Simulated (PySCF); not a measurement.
C₇H₇NSi (SMILES C=C=C(C#N)C#C[SiH2]C)

```
atom    x (Å)    y (Å)    z (Å)
   C  -3.7273   1.5977   0.7935
   C  -2.8013   0.9735   0.1520
   C  -1.8647   0.3314  -0.5157
   C  -2.1560  -0.2454  -1.7796
   N  -2.3770  -0.7166  -2.7999
   C  -0.5349   0.1671  -0.0451
   C   0.6023   0.0079   0.3299
  Si   2.3475  -0.2321   0.8982
   C   3.2390  -1.2851  -0.4022
   H  -4.3780   1.0907   1.4891
   H  -3.8955   2.6559   0.6654
   H   2.9611   1.0961   1.0234
   H   2.3061  -0.9183   2.1953
   H   3.2420  -0.7974  -1.3732
   H   4.2727  -1.4651  -0.1200
   H   2.7564  -2.2511  -0.5225
```

Geometry: GFN2-xTB.

These are results of wB97X-D/def2-SVPD, SCF density, gas phase (PySCF), not measurements.

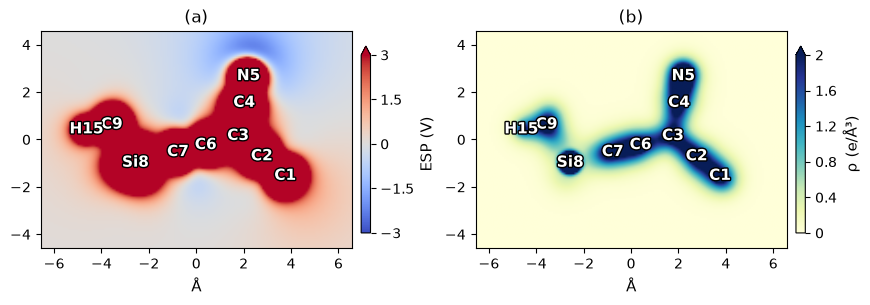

Figure 1. (a) molecular electrostatic potential; (b) electron density on the plane of atoms C2, C3 and C4.

Interpret the plot.

Answer. The section cuts through C, N, Si and H sites. C–N (1.15 Å): ρ is about 3.6 e/Å³ halfway. C–C (1.21 Å): ρ is about 2.7 e/Å³ halfway. C–Si (1.85 Å): the density is about 0.93 e/Å³ at the midpoint. C–H (1.09 Å): the density is about 1.9 e/Å³ at the midpoint. C–C (1.29 Å): ρ is about 2.4 e/Å³ halfway. In this plane, outside the dense part of the molecule, the potential is most negative (−2.2 V) near N5.

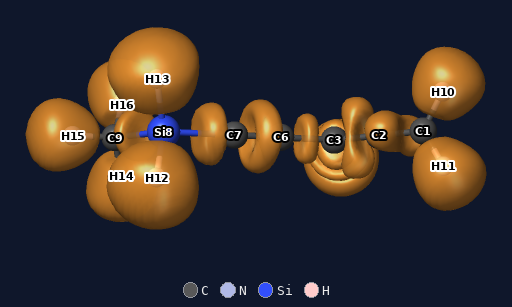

Figure 2. Isosurface of the electron localisation function at 0.8 (orange), seen from one side. Only the valence region is drawn (cores and ρ < 0.01 e/Å³ removed).

What do the ELF domains correspond to?

Answer. At this value the surface marks out five regions between bonded C–C atoms (shared pairs), one region between bonded C–N atoms (shared pairs), two regions between bonded C–Si atoms (shared pairs), seven regions around hydrogen nuclei and one lobe on N, pointing away from the bonds (lone pairs). Along the contacts the grid gives the following. C–N (1.15 Å): the ELF peaks at about 0.85 between the atoms; a short, multiple covalent bond. C–C (1.21 Å): the ELF peaks at about 0.85 between the atoms: a short, multiple covalent bond.

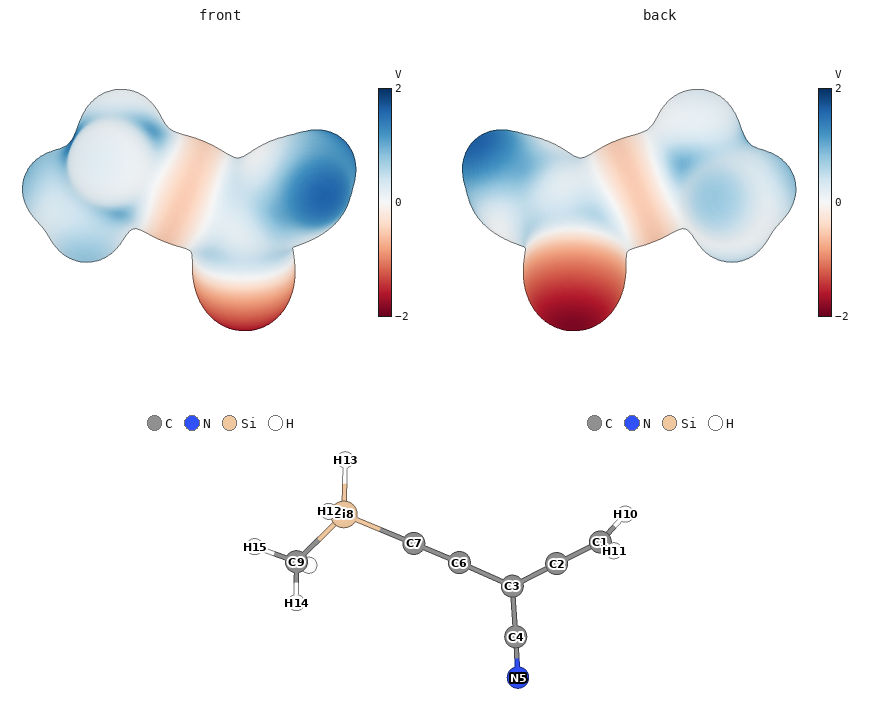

Figure 3. The molecular electrostatic potential painted on the density surface at 0.002 e/bohr³, seen from the front and from behind; red is negative and blue positive. The bare structure is drawn below in the same view.

Which sites attract a positive test charge, and which a negative one?

Answer. A positive charge is drawn to the negative regions and a negative charge to the positive ones. The most negative region (about −1.8 V, or −42 kcal/mol for a unit charge) lies over N5, the most positive (about +1.6 V, or +37 kcal/mol for a unit charge) over H10 and H11. N5 is a likely acceptor of a hydrogen bond.

What dipole moment does the calculation give?

Answer. Its dipole moment is 3.92 D.

Timing: the TDDFT wB97X-D/def2-SVPD run behind this (16 atoms in its input) took 82 s of wall time on one thread of Arm Neoverse V2, with a peak memory of 1.1 GiB. The host was shared with other jobs.
